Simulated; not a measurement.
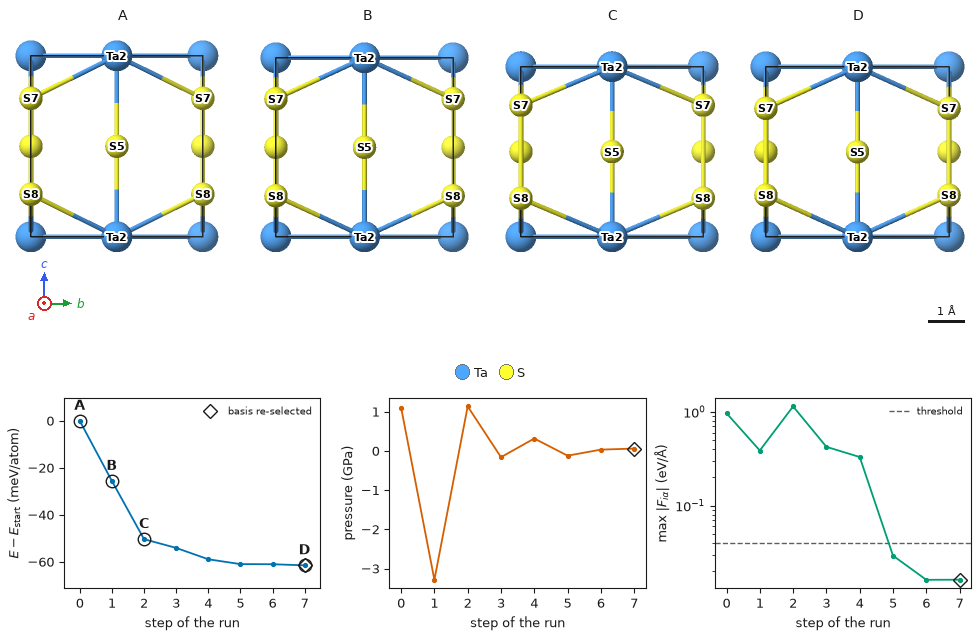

Frames of a relaxation of a crystal of Ta3S5 (a generated structure, set up in P6/mmm) (coarse preliminary run), marked on the history of the run. Style: ball-and-stick. Shown: the cell of the calculation, along the a axis.

These are results of an electronic-structure code, DFT PBE, scalar-relativistic, plane waves, PAW, not measurements.

Input
```yaml
crystal:
  lattice:
    - [5.5497149957, 0.0, 0.0]
    - [-2.7748574979, 4.80619417, 0.0]
    - [0.0, 0.0, 5.0592986711]
  atoms:
    - { symbol: Ta, position: [0.5, 0.0, 0.0] }
    - { symbol: Ta, position: [0.0, 0.5, 0.0] }
    - { symbol: Ta, position: [0.5, 0.5, 0.0] }
    - { symbol: S, position: [0.5, 0.0, 0.5] }
    - { symbol: S, position: [0.0, 0.5, 0.5] }
    - { symbol: S, position: [0.5, 0.5, 0.5] }
    - { symbol: S, position: [0.0, 0.0, 0.7649222706] }
    - { symbol: S, position: [0.0, 0.0, 0.2350777294] }
basis:
  ecutwfc: 420
kpoints:
  mp_grid: { grid: [6, 6, 4] }
hamiltonian:
  xc: pbe
scf:
  occupations: { method: gaussian, width: 0.1 }
  lower_state_search: "off"
output:
  forces: true
  stress: true
  eigenvalues: true
relax:
  adjacent_minimum: "off"
  f_tol: 0.04
  max_steps: 70
  cell: { stress_tol: 0.4 }
```

Run as
```bash
dft run input.yaml --threads 1 --pin off --max-ram 2560MiB --backend cpu --events-out ev --progress --plain --runs-dir out
```

Q: Describe the path.

A: The largest moves relative to the cell, 0.044 Å, are those of S7 and S8. S8 goes along +c. Ta stays in place. Cell: a = b 5.550 → 5.911 Å (+6.5 %), c 5.059 → 4.751 Å (−6.1 %). Volume +6.5 %. Near-neighbour distances that change, for instance: S7–S8 2.681 → 2.429 Å, Ta1–Ta2 2.775 → 2.956 Å, Ta1–S7 3.019 → 3.176 Å, Ta1–S4 2.530 → 2.375 Å. The space group stays P6/mmm (No. 191). The energy falls by 61.5 meV per atom in 6 accepted moves (7 points after the start). The largest force component goes from 0.97 to 0.016 eV/Å. The pressure goes from 1.11 to 0.06 GPa. The SCF was repeated once at an unchanged geometry on a basis and grid sized afresh for the cell, which shifted the energy by 0.5 meV per atom at most. Cost: 51 s on 1 thread of Arm Neoverse V2, on a shared host, peak memory 0.43 GiB. Energy changes below include the shifts from bases selected anew. From step 0 to 1: S atoms move most (0.03 Å), volume +5.0 %, energy −25.6 meV per atom. From step 1 to 2: volume +0.7 %, energy −24.8 meV per atom. From step 2 to 7: S atoms move most (0.08 Å), volume +0.7 %, energy −11.1 meV per atom.

```csv
step,"E − E(0), meV/atom","largest force component, eV/Å","pressure, GPa","volume, Å³/atom",note
0,0.00,0.9684,1.11,16.868,
1,-25.58,0.3874,-3.28,17.716,
2,-50.33,1.1433,1.14,17.838,
3,-54.06,0.4240,-0.16,17.715,
4,-58.89,0.3302,0.32,17.792,
5,-60.95,0.0293,-0.12,17.958,
6,-60.99,0.0162,0.04,17.971,
7,-61.47,0.0162,0.06,17.971,"same geometry, new basis"
```
